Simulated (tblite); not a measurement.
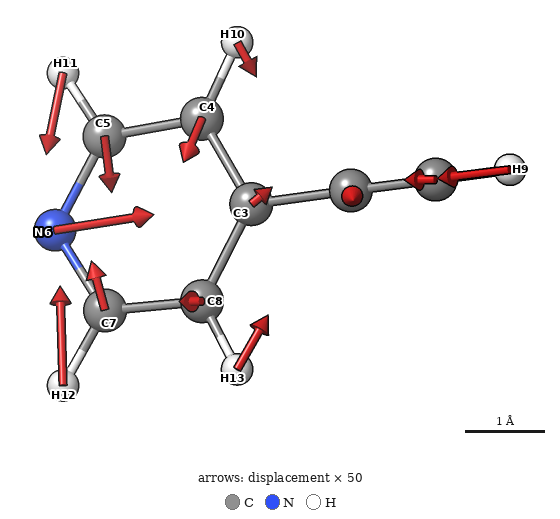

This is a relaxation of C₇H₅N. The starting structure is drawn; red arrows show the displacements, 50 times their true length. The two geometries are superimposed by the best rigid fit.

The picture is a ball-and-stick view, seen at a tilt.

Level of theory: GFN2-xTB geometry optimisation, gas phase (tblite). 

Question: Describe the change and its energy.

Answer: The energy falls by 6.57 kJ/mol in 13 geometry steps. The largest move after the best rigid fit is that of the N atom, 0.029 Å. By element the largest moves are N 0.029 Å, H 0.027 Å, C 0.015 Å. Near-neighbour distances that change, for instance: C–N 1.350 → 1.323 Å, C–C 1.215 → 1.200 Å, C–H 1.062 → 1.049 Å, C–H 1.095 → 1.082 Å.
